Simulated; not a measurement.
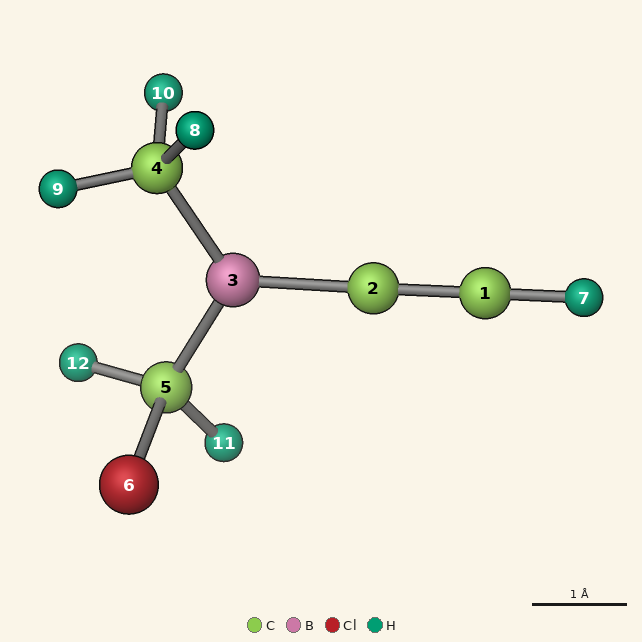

Atoms carry their numbers in the input. The geometry was computed by an optimisation with PBE0-D4/def2-TZVP. No frequency run is at hand to confirm it as a minimum.

What is the geometry at B3?

B3 has 3 neighbours (C2 at 1.52, C4 at 1.56, C5 at 1.58 Å); the arrangement is trigonal planar.

Describe the coordination of atom 4.

C4 has 4 neighbours (B3 at 1.56, H8 at 1.09, H9 at 1.09, H10 at 1.10 Å); the arrangement is tetrahedral.

Describe the coordination of atom 1.

C1 has 2 neighbours (C2 at 1.21, H7 at 1.07 Å); the arrangement is linear.

How are the neighbours of atom 2 arranged?

C2 has 2 neighbours (C1 at 1.21, B3 at 1.52 Å); the arrangement is linear.

Which bond is the longest?

C5–Cl6, 1.804 Å.

What is the dihedral angle C4–B3–C5–Cl6?

89° in size, that is about perpendicular.

The PBE0-D4/def2-TZVP relaxation behind this (12 atoms in its input) took 39 s of wall time on 4 threads of Arm Neoverse V1. The host was shared with other jobs. The program was a development build.
